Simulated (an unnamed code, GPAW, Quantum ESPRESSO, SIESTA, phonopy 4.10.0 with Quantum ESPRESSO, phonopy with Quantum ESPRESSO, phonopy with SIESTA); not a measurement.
# BaSc3 (Fm-3m): zone-centre modes from displaced atoms

Is this structure of BaSc3 (Fm-3m) stable at the zone centre, and do the programs agree?

Program: Quantum ESPRESSO 7.5. Level of theory: DFT PBE, plane waves, GBRV ultrasoft pseudopotentials (first level). Results are calculated unless marked as measured.

The structure was built from a prototype and need not be the compound's stable phase.

## Step 1: The starting structure

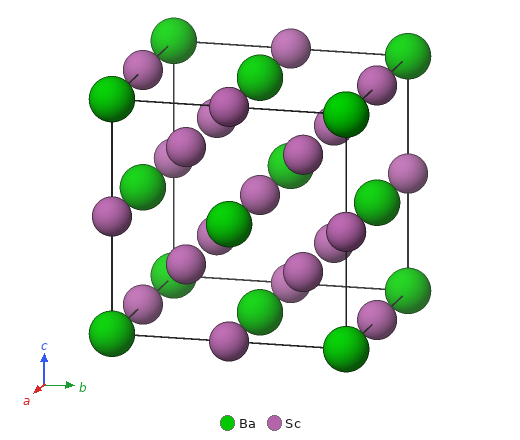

The starting structure, seen slightly off an axis (barium green, scandium purple). This picture shows the conventional cell, with its axes. Some periodic images of atoms are drawn too.

## Step 2: A first look

A cheap run with smearing and empty bands tells whether the crystal has a gap, which sets the smearing width and the k meshes later on.

This step: DFT PBE, scalar-relativistic, plane waves, PAW; PAW set soft_1 (unnamed code).

Contents of input.yaml:

```yaml
crystal:
  lattice:
    - [-4.04613257, 0.0, 4.04613257]
    - [0.0, 4.04613257, 4.04613257]
    - [-4.04613257, 4.04613257, 0.0]
  atoms:
    - { symbol: Ba, position: [0.0, 0.0, 0.0] }
    - { symbol: Sc, position: [0.5, 0.5, 0.5] }
    - { symbol: Sc, position: [0.75, 0.75, 0.75] }
    - { symbol: Sc, position: [0.25, 0.25, 0.25] }
kpoints:
  mp_grid: { grid: [4, 4, 4] }
hamiltonian:
  xc: pbe
  pseudopotentials: { kind: paw, paw: { folder: soft_1 } }
scf:
  occupations: { method: gaussian, width: 0.1 }
output:
  forces: true
  stress: true
  eigenvalues: true
```

The run is started by

```sh
> dft run input.yaml --threads 4 --pin off --max-ram 9216MiB --backend cpu --events-out ev --progress --plain --runs-dir out
```

Numbers of over 12 decimals in the logs are rounded to 6 here.

What it wrote:

```text
Engine: dft, aarch64-unknown-linux-gnu
Pseudopotentials: kind: paw
Pseudopotential: Ba, paw, valence charge 10, recommended cutoff 420 eV (normal), soft_1/Ba.paw
Pseudopotential: Sc, paw, valence charge 11, recommended cutoff 420 eV (normal), soft_1/Sc.paw
Functional definition: PBE
  parameter kappa = 0.804
  parameter beta = 0.066725
  exchange = pbe_x(kappa = kappa, mu = beta*pi^2/3)
  correlation = pbe_c(beta = beta)
Crystal: 4 atoms, lattice volume = 132.480 Å³
Basis set: ecut = 420 eV, 2637 PW (Γ), exchange–correlation on 80×80×80 points (8 copies of the dense FFT grid, shifted against one another)
Bands: 26, of which v1, the nominal top of the filled ones, is band 22 counted from 1 (21 counted from 0)
Symmetry: 48 space group operations
Space group: Fm-3m (ITA 225), of the structure as read, at distance tolerance 5.1e-5 Å
k-points: 8 of 64
[...]
E_smearing   = -0.027971  (= −TS)
  E_closure    = 0.000000  (closes the sum)
  Σ components = -12355.557447   (vs F -12355.557447, Δ=0.00e0)
--- Forces (eV/Å), atoms counted from 1 ---
  atom   1  Ba     0.00000000     0.00000000     0.00000000
  atom   2  Sc    -0.00000000    -0.00000000     0.00000000
  atom   3  Sc     0.00000000    -0.00000000    -0.00000000
  atom   4  Sc     0.00000000     0.00000000     0.00000000
  max |Σ_I F_I| component: 3.47e-18 eV/Å
--- Stress (GPa, compression-positive) ---
       -2.874466       0.000000       0.000000
        0.000000      -2.874466       0.000000
        0.000000       0.000000      -2.874466
  P = ⅓ Tr σ = -2.8745 GPa (-28.745 kbar)
--- Band table (eV; the first three rows and the last of 8) ---
  k-point 0: bands = [... 18 lower, 6.8901, 7.5277, 7.5277, 7.5277, 8.0759, 8.0759, 8.0759, 9.0312]
  k-point 1: bands = [... 18 lower, 7.0741, 7.0741, 7.6255, 7.6255, 7.6347, 8.1328, 8.1328, 8.8336]
  k-point 2: bands = [... 18 lower, 7.3069, 7.3069, 7.7576, 7.7576, 7.8202, 8.2990, 8.2990, 8.3503]
  k-point 7: bands = [... 18 lower, 6.2260, 7.0345, 7.8955, 7.9553, 7.9553, 8.3353, 8.5456, 8.5456]
[key lines of the parts left out:]
SCF converged after 9 iterations
Free energy (F): -12355.557447 eV
Fermi energy:    7.817585 eV
```

It took 1.1 s on 4 threads of Arm Neoverse V2, shared host; peak memory 0.41 GiB; 2.6 s of CPU time.

Numbers from this step:

| Quantity | Value |
| --- | --- |
| pressure | -2.874 GPa |
| volume per atom | 33.12 Å³ |
| gap on the k-mesh | 0 eV |

No gap opens on this mesh, so smearing is kept; the start stands at -2.9 GPa.

## Step 3: The level's own cell, Quantum ESPRESSO PBE

A level has its own equilibrium cell, which is sought here; levels that aren't relaxed below take the first one's cell. Plane waves with GBRV ultrasoft potentials: the basis doesn't move with the atoms and converges with the cutoff.

This step: DFT PBE, plane waves, GBRV ultrasoft pseudopotentials (Quantum ESPRESSO 7.5).

Contents of relax.py:

```python
import os
import numpy as np
from ase.io import read, write
from ase.calculators.espresso import Espresso, EspressoProfile
from ase.constraints import FixSymmetry
from ase.optimize import BFGS
from ase.filters import FrechetCellFilter

def calculator(label):
    return Espresso(profile=EspressoProfile(command='mpirun -n 4 pw.x -nk 4', pseudo_dir=os.path.abspath('pseudo')), directory=label,
                    pseudopotentials={'Ba': 'Ba.upf', 'Sc': 'Sc.upf'}, kpts=(10, 10, 10),
                    input_data=dict(ecutwfc=54.0, ecutrho=324.0, occupations='smearing', smearing='fd', degauss=0.00735, conv_thr=1e-10,
                                    mixing_beta=0.7, electron_maxstep=200, tprnfor=True, tstress=True, disk_io='none'))

atoms = read('POSCAR')
atoms.set_constraint(FixSymmetry(atoms, symprec=1e-3))
atoms.calc = calculator('relax')
opt = BFGS(FrechetCellFilter(atoms), trajectory='relax.traj')
if not opt.run(fmax=0.002, steps=80):
    raise RuntimeError('relaxation not converged')
print('cell', atoms.cell.cellpar().round(4), 'volume per atom', round(atoms.get_volume() / len(atoms), 4))
```

Contents of POSCAR:

```
Ba Sc
 1.0000000000000000
    -4.0461325700000002    0.0000000000000000    4.0461325700000002
     0.0000000000000000    4.0461325700000002    4.0461325700000002
    -4.0461325700000002    4.0461325700000002    0.0000000000000000
 Ba  Sc 
   1   3
Direct
 -0.0000000000000000  0.0000000000000000 -0.0000000000000000
  0.5000000000000000  0.5000000000000000  0.5000000000000000
  0.7500000000000000  0.7500000000000000  0.7500000000000000
  0.2500000000000000  0.2500000000000000  0.2500000000000000
```

The run is started by

```sh
> python relax.py
```

What it wrote:

```text
[clock times left out]
Step          Energy          fmax
BFGS:    0    -4804.733901        0.532134
BFGS:    1    -4804.745585        0.501140
BFGS:    2    -4804.830910        0.042877
BFGS:    3    -4804.831619        0.002944
BFGS:    4    -4804.831613        0.000000
cell [ 5.551  5.551  5.551 60.    60.    60.   ] volume per atom 30.2365
```

Step by step:

| step | energy less that of the first step (eV) | volume (Å³) |
| --- | --- | --- |
| 1 | 0.0000 | 132.48 |
| 2 | -0.0117 | 131.73 |
| 3 | -0.0970 | 120.13 |
| 4 | -0.0977 | 121.00 |
| 5 | -0.0977 | 120.95 |

| conventional cell, symmetrised | before | after | change |
| --- | --- | --- | --- |
| a (Å) | 8.092 | 7.850 | -3.0 % |
| b (Å) | 8.092 | 7.850 | -3.0 % |
| c (Å) | 8.092 | 7.850 | -3.0 % |
| volume (Å³/atom) | 33.12 | 30.24 | -8.7 % |

The relaxed structure:

```cif
data_structure
_symmetry_space_group_name_H-M 'P 1'
_symmetry_Int_Tables_number 1
_cell_length_a 5.5510
_cell_length_b 5.5510
_cell_length_c 5.5510
_cell_angle_alpha 60.000
_cell_angle_beta 60.000
_cell_angle_gamma 60.000
_cell_volume 120.95
loop_
_atom_site_label
_atom_site_type_symbol
_atom_site_fract_x
_atom_site_fract_y
_atom_site_fract_z
_atom_site_occupancy
Ba1 Ba 0.00000 0.00000 0.00000 1
Sc2 Sc 0.50000 0.50000 0.50000 1
Sc3 Sc 0.75000 0.75000 0.75000 1
Sc4 Sc 0.25000 0.25000 0.25000 1
```

Worked out from the results:

```
volume per atom : 30.24 Å³
```

The cutoff is raised for this step, since the stress converges more slowly than the forces and a low one would shrink the cell.

## Step 4: Forces on displaced atoms, Quantum ESPRESSO PBE (own cell)

At the zone centre all cells move alike, so single atoms of the unit cell are moved, by 0.02 Å along the few directions that symmetry leaves unlike.

Contents of forces.py:

```python
import os
import numpy as np
from ase.io import read, write
from ase.calculators.espresso import Espresso, EspressoProfile
from glob import glob

def calculator(label):
    return Espresso(profile=EspressoProfile(command='mpirun -n 4 pw.x -nk 4', pseudo_dir=os.path.abspath('pseudo')), directory=label,
                    pseudopotentials={'Ba': 'Ba.upf', 'Sc': 'Sc.upf'}, kpts=(10, 10, 10),
                    input_data=dict(ecutwfc=40.0, ecutrho=240.0, occupations='smearing', smearing='fd', degauss=0.00735, conv_thr=1e-10,
                                    mixing_beta=0.7, electron_maxstep=200, tprnfor=True, tstress=False, disk_io='none'))

forces = []
for name in sorted(glob('POSCAR-*')):
    atoms = read(name, format='vasp')
    atoms.calc = calculator(name.replace('POSCAR', 'disp'))
    forces.append(atoms.get_forces())
    print(name, 'energy', round(atoms.get_potential_energy(), 6), 'eV  largest force', round(float(abs(forces[-1]).max()), 5), 'eV/A', flush=True)
np.save('forces.npy', np.array(forces))
```

Contents of POSCAR:

```
Ba Sc
 1.0000000000000000
    -3.9251268999999973    0.0000000000000000    3.9251268999999978
     0.0000000000000000    3.9251268999999946    3.9251268999999978
    -3.9251268999999978    3.9251268999999951    0.0000000000000000
 Ba  Sc 
   1   3
Direct
  0.0000000000000000  0.0000000000000000  0.0000000000000000
  0.5000000000000000  0.5000000000000000  0.5000000000000000
  0.7499999999999998  0.7500000000000001  0.7500000000000001
  0.2500000000000000  0.2500000000000000  0.2500000000000000
```

Contents of displace.py:

```python
import phonopy
from phonopy.interface.calculator import read_crystal_structure, write_supercells_with_displacements

cell, info = read_crystal_structure('POSCAR', interface_mode='vasp')
ph = phonopy.Phonopy(cell, supercell_matrix=[1, 1, 1], primitive_matrix='P')
ph.generate_displacements(distance=0.02)
write_supercells_with_displacements('vasp', ph.supercell, ph.supercells_with_displacements)
ph.save('phonopy_disp.yaml')
print(len(ph.supercells_with_displacements), 'displaced supercells of', len(ph.supercell), 'atoms')
```

The run is started by

```sh
> python displace.py
> python forces.py
```

What it wrote:

```text
POSCAR-001 energy -4804.817804 eV  largest force 0.04267 eV/A
POSCAR-002 energy -4804.817891 eV  largest force 0.03651 eV/A
POSCAR-003 energy -4804.817957 eV  largest force 0.03186 eV/A
```

The largest force components lie between 0.032 and 0.043 eV/Å. The forces are taken at 40 Ry, well under the cutoff of the relaxation, so they carry a larger basis error.

## Step 5: From forces to phonons, Quantum ESPRESSO PBE (own cell)

Forces over shifts give the constants, symmetry fills in the rest, and the drift of the forces is removed so that the acoustic modes vanish at Γ.

Contents of phonons.py:

```python
import numpy as np
import phonopy

ph = phonopy.load('phonopy_disp.yaml', produce_fc=False, is_nac=False)
f = np.load('forces.npy')
ph.forces = f - f.mean(axis=1, keepdims=True)
ph.produce_force_constants()
ph.symmetrize_force_constants()
ph.run_qpoints([[0, 0, 0]])
print('THz', np.round(ph.qpoints.frequencies[0], 3))
ph.set_irreps([0, 0, 0], degeneracy_tolerance=0.05)
ph.show_irreps()
```

The run is started by

```sh
> python phonons.py
```

What it wrote:

```text
THz [-0.    -0.     0.     3.096  3.096  3.096  3.277  3.277  3.277  4.856
  4.856  4.856]

-------------------------------
  Irreducible representations
-------------------------------
q-point: [0. 0. 0.]
Point group: m-3m
Point group at q-point: m-3m

Original rotation matrices:

     1         2         3         4         5         6
 --------  --------  --------  --------  --------  --------
  1  0  0  -1  0  0   1  1  1  -1 -1 -1   0  1  0   0 -1  0
  0  1  0   0 -1  0   0  0 -1   0  0  1   1  0  0  -1  0  0
  0  0  1   0  0 -1  -1  0  0   1  0  0  -1 -1 -1   1  1  1

     7         8         9        10        11        12
 --------  --------  --------  --------  --------  --------
  0  0 -1   0  0  1   0  0  1   0  0 -1  -1  0  0   1  0  0
  1  1  1  -1 -1 -1  -1 -1 -1   1  1  1   0 -1  0   0  1  0
  0 -1  0   0  1  0   1  0  0  -1  0  0   1  1  1  -1 -1 -1

    13        14        15        16        17        18
 --------  --------  --------  --------  --------  --------
 -1 -1 -1   1  1  1   0 -1  0   0  1  0   0  0  1   0  0 -1
  0  0  1   0  0 -1  -1  0  0   1  0  0   0  1  0   0 -1  0
  0  1  0   0 -1  0   0  0 -1   0  0  1  -1 -1 -1   1  1  1

    19        20        21        22        23        24
 --------  --------  --------  --------  --------  --------
 -1  0  0   1  0  0  -1 -1 -1   1  1  1   0 -1  0   0  1  0
  0  0 -1   0  0  1   1  0  0  -1  0  0   1  1  1  -1 -1 -1
  0 -1  0   0  1  0   0  0  1   0  0 -1  -1  0  0   1  0  0

    25        26        27        28        29        30
 --------  --------  --------  --------  --------  --------
  1  0  0  -1  0  0   1  1  1  -1 -1 -1   0  1  0   0 -1  0
 -1 -1 -1   1  1  1   0 -1  0   0  1  0   0  0  1   0  0 -1
  0  1  0   0 -1  0   0  0 -1   0  0  1   1  0  0  -1  0  0

    31        32        33        34        35        36
 --------  --------  --------  --------  --------  --------
  0  0 -1   0  0  1  -1 -1 -1   1  1  1   0 -1  0   0  1  0
[...]
37        38        39        40        41        42
 --------  --------  --------  --------  --------  --------
[...]
43        44        45        46        47        48
 --------  --------  --------  --------  --------  --------
[...]
Transformation matrix:

-0.500  0.000 -0.500
 0.000  0.500  0.500
 0.500  0.500  0.000

Rotation matrices after transformation matrix:

     E         i        C4        S4       C4^2       sgh
 --------  --------  --------  --------  --------  --------
[...]
C4        S4       C4^2       sgh       C2        sgd
 --------  --------  --------  --------  --------  --------
[...]
C4^2       sgh       C2        sgd       C3        S6
 --------  --------  --------  --------  --------  --------
[...]
C2        sgd       C3        S6        C4        S4
 --------  --------  --------  --------  --------  --------
[...]
C3        S6        C2        sgd       C3        S6
 --------  --------  --------  --------  --------  --------
[...]
C4        S4        C3        S6        C4        S4
 --------  --------  --------  --------  --------  --------
[...]
0  1  0   0 -1  0   0  0  1   0  0 -1   0  0  1   0  0 -1
  1  0  0  -1  0  0   1  0  0  -1  0  0   0 -1  0   0  1  0

    C3        S6        C2        sgd       C3        S6
 --------  --------  --------  --------  --------  --------
  0 -1  0   0  1  0  -1  0  0   1  0  0   0 -1  0   0  1  0
  0  0  1   0  0 -1   0  0  1   0  0 -1   0  0 -1   0  0  1
 -1  0  0   1  0  0   0  1  0   0 -1  0   1  0  0  -1  0  0

    C2        sgd       C3        S6        C4        S4
 --------  --------  --------  --------  --------  --------
 -1  0  0   1  0  0   0  1  0   0 -1  0   1  0  0  -1  0  0
  0  0 -1   0  0  1   0  0 -1   0  0  1   0  0 -1   0  0  1
  0 -1  0   0  1  0  -1  0  0   1  0  0   0  1  0   0 -1  0

Character table:

  1 (  -0.000): T1u
    ( 3,   0.0) ( 3, 180.0) ( 1,   0.0) ( 1, 180.0) ( 1, 180.0) ( 1,   0.0)
    ( 1,   0.0) ( 1, 180.0) ( 1, 180.0) ( 1,   0.0) ( 1, 180.0) ( 1,   0.0)
    ( 1, 180.0) ( 1,   0.0) ( 1, 180.0) ( 1,   0.0) ( 0,   0.0) ( 0,   0.0)
    ( 1, 180.0) ( 1,   0.0) ( 0,   0.0) ( 0,   0.0) ( 1,   0.0) ( 1, 180.0)
    ( 0,   0.0) ( 0,   0.0) ( 1, 180.0) ( 1,   0.0) ( 0,   0.0) ( 0,   0.0)
    ( 1,   0.0) ( 1, 180.0) ( 0,   0.0) ( 0,   0.0) ( 1,   0.0) ( 1, 180.0)
    ( 0,   0.0) ( 0,   0.0) ( 1, 180.0) ( 1,   0.0) ( 0,   0.0) ( 0,   0.0)
    ( 1, 180.0) ( 1,   0.0) ( 0,   0.0) ( 0,   0.0) ( 1,   0.0) ( 1, 180.0)

  4 (   3.096): T1u
    ( 3,   0.0) ( 3, 180.0) ( 1,   0.0) ( 1, 180.0) ( 1, 180.0) ( 1,   0.0)
    ( 1,   0.0) ( 1, 180.0) ( 1, 180.0) ( 1,   0.0) ( 1, 180.0) ( 1,   0.0)
    ( 1, 180.0) ( 1,   0.0) ( 1, 180.0) ( 1,   0.0) ( 0,   0.0) ( 0,   0.0)
    ( 1, 180.0) ( 1,   0.0) ( 0,   0.0) ( 0,   0.0) ( 1,   0.0) ( 1, 180.0)
    ( 0,   0.0) ( 0,   0.0) ( 1, 180.0) ( 1,   0.0) ( 0,   0.0) ( 0,   0.0)
    ( 1,   0.0) ( 1, 180.0) ( 0,   0.0) ( 0,   0.0) ( 1,   0.0) ( 1, 180.0)
    ( 0,   0.0) ( 0,   0.0) ( 1, 180.0) ( 1,   0.0) ( 0,   0.0) ( 0,   0.0)
    ( 1, 180.0) ( 1,   0.0) ( 0,   0.0) ( 0,   0.0) ( 1,   0.0) ( 1, 180.0)

  7 (   3.277): T2g
[...]
10 (   4.856): T1u
    ( 3,   0.0) ( 3, 180.0) ( 1,   0.0) ( 1, 180.0) ( 1, 180.0) ( 1,   0.0)
    ( 1,   0.0) ( 1, 180.0) ( 1, 180.0) ( 1,   0.0) ( 1, 180.0) ( 1,   0.0)
    ( 1, 180.0) ( 1,   0.0) ( 1, 180.0) ( 1,   0.0) ( 0,   0.0) ( 0,   0.0)
    ( 1, 180.0) ( 1,   0.0) ( 0,   0.0) ( 0,   0.0) ( 1,   0.0) ( 1, 180.0)
    ( 0,   0.0) ( 0,   0.0) ( 1, 180.0) ( 1,   0.0) ( 0,   0.0) ( 0,   0.0)
    ( 1,   0.0) ( 1, 180.0) ( 0,   0.0) ( 0,   0.0) ( 1,   0.0) ( 1, 180.0)
    ( 0,   0.0) ( 0,   0.0) ( 1, 180.0) ( 1,   0.0) ( 0,   0.0) ( 0,   0.0)
    ( 1, 180.0) ( 1,   0.0) ( 0,   0.0) ( 0,   0.0) ( 1,   0.0) ( 1, 180.0)
```

Numbers from this step:

* highest optical zone-centre mode (no LO-TO term): 162.0 cm⁻¹
* lowest optical zone-centre mode: 103.3 cm⁻¹

No LO-TO term; unit eigenvectors of the mass-weighted matrix. The modes at Γ (shares of kinetic energy by element, %):

| mode | frequency (cm⁻¹) | symmetry | Ba % | Sc % |
| --- | --- | --- | --- | --- |
| 1 | 0.0 | T1u | 50 | 50 |
| 2 | 0.0 | T1u | 50 | 50 |
| 3 | 0.0 | T1u | 50 | 50 |
| 4 | 103.3 | T1u | 45 | 55 |
| 5 | 103.3 | T1u | 45 | 55 |
| 6 | 103.3 | T1u | 45 | 55 |
| 7 | 109.3 | T2g | 0 | 100 |
| 8 | 109.3 | T2g | 0 | 100 |
| 9 | 109.3 | T2g | 0 | 100 |
| 10 | 162.0 | T1u | 4 | 96 |
| 11 | 162.0 | T1u | 4 | 96 |
| 12 | 162.0 | T1u | 4 | 96 |

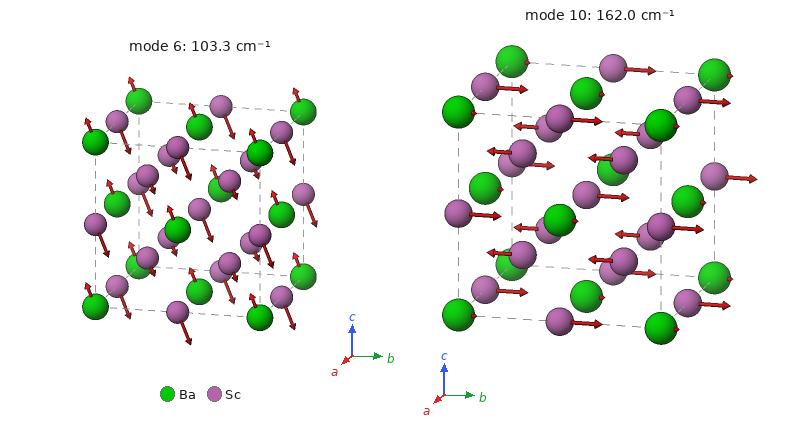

Displacement patterns of modes 6 and 10 at Γ; arrows are exaggerated. Some periodic images of atoms are drawn too.

The lowest optical mode at Γ lies at 103 cm⁻¹.

## Step 6: Forces on displaced atoms, GPAW PBE szp(dzp)

Atomic orbitals (szp(dzp)) on a grid make a smaller and less complete basis than plane waves.

This step: DFT PBE, scalar-relativistic, numerical atomic orbitals (szp(dzp)), GPAW PAW setups (GPAW 26.7.0).

Contents of forces.py:

```python
import os
import numpy as np
from ase.io import read, write
from gpaw import GPAW, FermiDirac
from glob import glob
from ase.parallel import parprint, world

def calculator(label):
    return GPAW(mode='lcao', basis='szp(dzp)', h=0.14, xc='PBE', kpts={'size': (10, 10, 10), 'gamma': True},
                occupations=FermiDirac(0.1), convergence={'density': 1e-7}, maxiter=200, txt=label + '.txt')

forces = []
for name in sorted(glob('POSCAR-*')):
    atoms = read(name, format='vasp')
    atoms.calc = calculator(name.replace('POSCAR', 'disp'))
    forces.append(atoms.get_forces())
    parprint(name, 'energy', round(atoms.get_potential_energy(), 6), 'eV  largest force', round(float(abs(forces[-1]).max()), 5), 'eV/A', flush=True)
if world.rank == 0:
    np.save('forces.npy', np.array(forces))
```

POSCAR is that of step 4.

displace.py is that of step 4.

The run is started by

```sh
> python displace.py
> mpirun -n 4 gpaw python forces.py
```

What it wrote:

```text

```

Hardware: 4 MPI ranks.

The run was cut off at its time limit.

The time allotted to this level ran out, so this level gives no phonons.

## Step 7: Displaced cells, SIESTA PBE DZP

Strictly confined atomic orbitals (DZP) keep the basis small; forces then carry an error of the basis and a ripple from the real-space grid.

This step: DFT PBE, numerical atomic orbitals (DZP), PseudoDojo norm-conserving pseudopotentials converted to PSML (SIESTA 5.4.2).

Contents of forces.py:

```python
import os
import numpy as np
from ase.io import read, write
from ase.units import Rydberg
from ase.calculators.siesta import Siesta
from ase.calculators.siesta.parameters import Species
from glob import glob

def calculator(label):
    return Siesta(label='siesta', directory=label, command='mpirun -n 4 siesta < PREFIX.fdf > PREFIX.out', xc='PBE', basis_set='DZP',
                  energy_shift=0.002 * Rydberg, mesh_cutoff=800 * Rydberg, spin='non-polarized', pseudo_path=os.path.abspath('pseudo'), symlink_pseudos=True,
                  species=[Species(symbol=e, basis_set='DZP', pseudopotential=e + '.psml') for e in ['Ba', 'Sc']],
                  fdf_arguments={'kgrid.MonkhorstPack': ['10 0 0 0.0', '0 10 0 0.0', '0 0 10 0.0'], 'SCF.DM.Tolerance': 1e-6, 'MaxSCFIterations': 200, 'SCF.MustConverge': True,
                                 'ElectronicTemperature': '0.1 eV', 'SCF.Mixer.Weight': 0.2, 'SCF.Mixer.History': 8, 'Diag.ParallelOverK': True,
                                 'Grid.CellSampling': ['0.5 0.5 0.0', '0.5 0.0 0.5', '0.0 0.5 0.5']})

forces = []
for name in sorted(glob('POSCAR-*')):
    atoms = read(name, format='vasp')
    atoms.calc = calculator(name.replace('POSCAR', 'disp'))
    forces.append(atoms.get_forces())
    print(name, 'energy', round(atoms.get_potential_energy(), 6), 'eV  largest force', round(float(abs(forces[-1]).max()), 5), 'eV/A', flush=True)
np.save('forces.npy', np.array(forces))
```

POSCAR is that of step 6.

displace.py is that of step 6.

The run is started by

```sh
> python displace.py
> python forces.py
```

What it wrote:

```text
POSCAR-001 energy -4710.109823 eV  largest force 0.07997 eV/A
POSCAR-002 energy -4710.110398 eV  largest force 0.03996 eV/A
POSCAR-003 energy -4710.110302 eV  largest force 0.04414 eV/A
```

Worked out from the results:

```yaml
net_force_left_over_by_displaced_cell: 1.00e-4, 6.00e-5, 1.20e-4 eV/Å
```

The largest force components lie between 0.040 and 0.080 eV/Å.

[end of part 1 of 2]

[Host names and launcher messages were left out of these logs when they were recorded.]

[Logs are printed without paths, hosts, clocks, repeated set-up lines and the standing remarks that a program may print on its own settings, such as how far it seeks lower states.]

[Hosts, paths, dates, database ids (printed as entryN), source tags and the programs' standing remarks are cut or masked in the printed files.]
